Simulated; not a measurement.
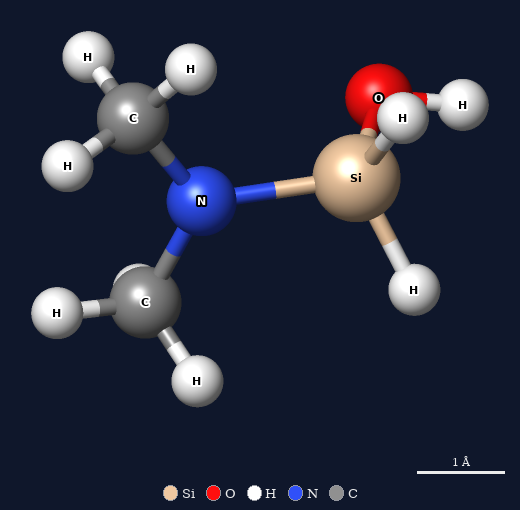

Starting structure of C₂H₉NOSi. A ball-and-stick model, seen at a tilt.

The run prepares the start of a later molecular dynamics calculation, from a guessed geometry.

Computed with an electronic-structure code, RKS PBE0-D4/6-31G.

Input
```yaml
crystal:
  periodic: [false, false, false]
  atoms:
    - { symbol: Si, position_ang: [0.0, 0.0, 0.0] }
    - { symbol: O, position_ang: [0.0, 0.0, 1.68] }
    - { symbol: H, position_ang: [-0.9095, -0.2814, 2.0171] }
    - { symbol: "N", position_ang: [1.7163, 0.0, -0.6061] }
    - { symbol: C, position_ang: [2.4072, -1.273, -0.8567] }
    - { symbol: H, position_ang: [1.7433, -1.947, -1.4373] }
    - { symbol: H, position_ang: [3.3364, -1.083, -1.4334] }
    - { symbol: H, position_ang: [2.6645, -1.7518, 0.1112] }
    - { symbol: C, position_ang: [2.4114, 1.273, -0.8449] }
    - { symbol: H, position_ang: [3.0382, 1.1875, -1.757] }
    - { symbol: H, position_ang: [1.6647, 2.0824, -0.9844] }
    - { symbol: H, position_ang: [3.0569, 1.5118, 0.0259] }
    - { symbol: H, position_ang: [-0.6877, 1.1914, -0.4862] }
    - { symbol: H, position_ang: [-0.6877, -1.1914, -0.4862] }
basis:
  gaussian: { orbitals: "6-31G" }
hamiltonian:
  xc: pbe0
  dispersion: d4
relax:
  f_tol: 0.02
  max_steps: 40
```

Run as
```bash
dft run input.yaml --threads 1 --pin off --max-ram 2048MiB --backend cpu --events-out ev --progress --plain --runs-dir out
```

> What does the optimiser find from here?

The atom that moves furthest after the best rigid fit is H3 (0.68 Å). By element the largest moves are H 0.68 Å, O 0.55 Å, Si 0.22 Å, C 0.14 Å, N 0.12 Å. Near-neighbour distances that change, for instance: Si1–N4 1.820 → 1.756 Å, Si1–O2 1.680 → 1.731 Å, Si1–H14 1.459 → 1.506 Å, O2–H3 1.010 → 0.968 Å. Among the angles between lasting bonds that change: Si1–O2–H3 109.5° → 123.6°, O2–Si1–N4 109.5° → 118.3°, O2–Si1–H13 109.5° → 101.5°. Among other motions, groups turn about Si1–O2 by about 95°, N4–C5 by about 40°. The energy falls by 12.7 kcal/mol in 12 accepted moves (13 points after the start). The largest force component goes from 2.8 to 0.017 eV/Å. The line search rejected the trial step at point 8 of the run, counted from 0.

Final geometry:

```xyz
14

Si   -0.0863    0.0394   -0.1957
O    -0.4753    0.2031    1.4826
H    -0.2711   -0.4692    2.1479
N     1.6075    0.0051   -0.6577
C     2.3571   -1.2297   -0.8147
H     1.6758   -2.0854   -0.8527
H     2.9300   -1.2137   -1.7530
H     3.0706   -1.3942    0.0085
C     2.4112    1.2158   -0.7197
H     2.9872    1.2457   -1.6557
H     1.7651    2.0985   -0.6904
H     3.1221    1.2874    0.1177
H    -0.6963    1.2772   -0.7641
H    -0.6437   -1.2616   -0.7111
```

The end point in the same view:

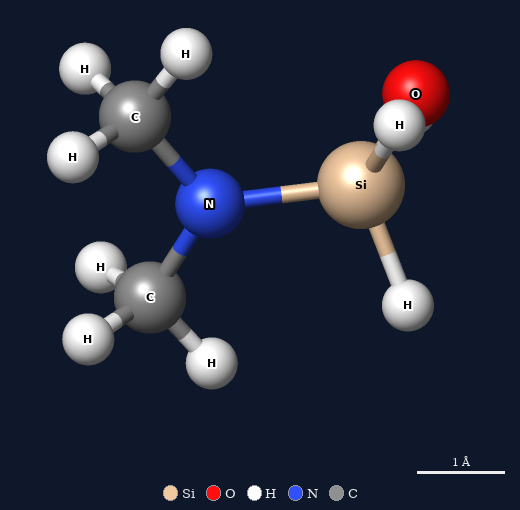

Limits of the set-up: the basis has no polarisation functions, which atoms past neon need.

Run time: the PBE0-D4/6-31G relaxation behind this (14 atoms in its input) took 73 s on one thread of AMD EPYC 7R43 (Zen 3), with a peak memory of 0.18 GiB. The host was shared, and the program was a development build.
